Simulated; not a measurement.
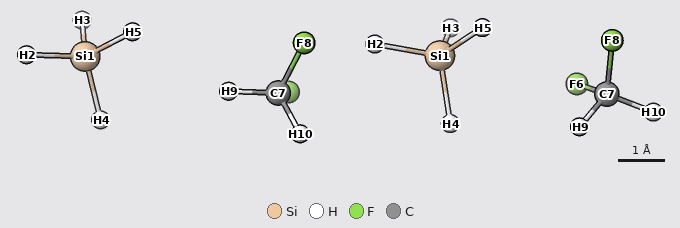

Two geometries of CH6F2Si (coarse preliminary run), drawn at one scale. One is the start of a relaxation, the other its converged end. A ball-and-stick model, seen from a free direction.

The calculation used RKS PBE-D4/def2-SVP. (force threshold 0.03 eV/Å; at most 250 steps)

### Which geometry has the lower energy?

The right one is the relaxed one. Over 14 geometry steps the energy falls by 19.4 kJ/mol. Largest force component: 0.8 eV/Å at the start, 0.013 eV/Å at the end. The atom that moves furthest after the best rigid fit is F6 (1.15 Å). Largest moves by element: F 1.15 Å, H 0.92 Å, Si 0.32 Å, C 0.25 Å. Near-neighbour distances that change, for instance: Si1–H2 1.460 → 1.504 Å, Si1–H5 1.465 → 1.501 Å, F6–C7 1.344 → 1.366 Å, C7–H10 1.099 → 1.115 Å. The run took 8.5 s on 4 threads of INTEL XEON PLATINUM 8581C @ 2.10GHz, with other jobs on the host.

Limits of the set-up: the start holds two separate molecules, 2.5 Å apart at their closest, whose relative position is a soft coordinate.

Hardware: 4 threads of Intel Xeon Platinum 8581C. The machine was shared, and the program was a development build.
